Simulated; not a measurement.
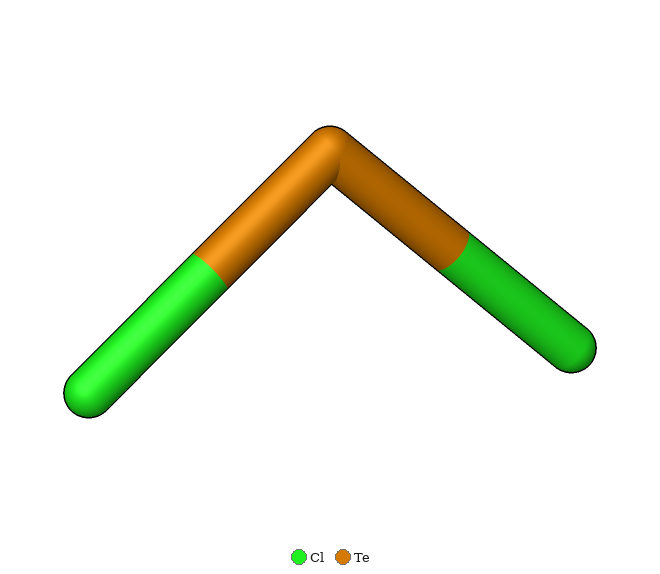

The structure as it stands in the input.

The calculation was set up as follows.

```yaml
crystal:
  periodic: [false, false, false]
  atoms:
    - {symbol: Cl, position_ang: [1.000817, 1.372288, 0.699654]}
    - {symbol: Te, position_ang: [-0.812718, 0.429839, -0.397558]}
    - {symbol: Cl, position_ang: [-0.188099, -1.802127, -0.302106]}
basis:
  gaussian: {orbitals: def2-SVP}
hamiltonian: {xc: {name: revPBE}, dispersion: d3bjatm}
md: {timestep: 0.5 fs, n_steps: 50, ensemble: nvt_langevin, temperature: 1500, initial_velocities: maxwell_boltzmann, friction: 0.01, seed: 738}
```

It was started with:

```sh
dft run in.yaml --threads 2 --pin off --events-out ev --progress --plain --max-ram 32768MiB --backend cpu
```

Output (its end):

```
mean field -32327.55928156 eV, -1188.0158911907 hartree, gradient 6.2e-5 eV, S^2 0.000000; 4 other end points of the search recorded, 0 dependent functions left out
the calculation of the forces begins
reference -32327.55931209 eV, -1188.0158923126 hartree; 29, 29 occupied and 33, 33 virtual orbitals, 710 factors
md step    50: t =    25.00 fs  T =  1265.0 K  F+E_penalty+E_count = -32327.76193077 eV  E_kin = 0.490548 eV  (134 SCF iters)
Total energy: -32327.76196129 eV, -1188.0233395335 hartree
Atom 0 at     1.067593     1.474552     0.711971 Å, force    -1.073776    -0.335036    -0.686650 eV/Å
Atom 1 at    -0.881027     0.483263    -0.535674 Å, force     1.732591    -1.215892     1.100816 eV/Å
Atom 2 at    -0.110579    -1.955166    -0.053865 Å, force    -0.658816     1.550928    -0.414166 eV/Å
Dipole moment:    -0.442699     0.280469    -0.281395 e Å
```

Self-consistency was reached.

Timing: the calculation behind this (3 atoms in its input) took 38 s (wall time) on 2 threads of AMD EPYC 7R13. The host was shared, and the program was a development build.
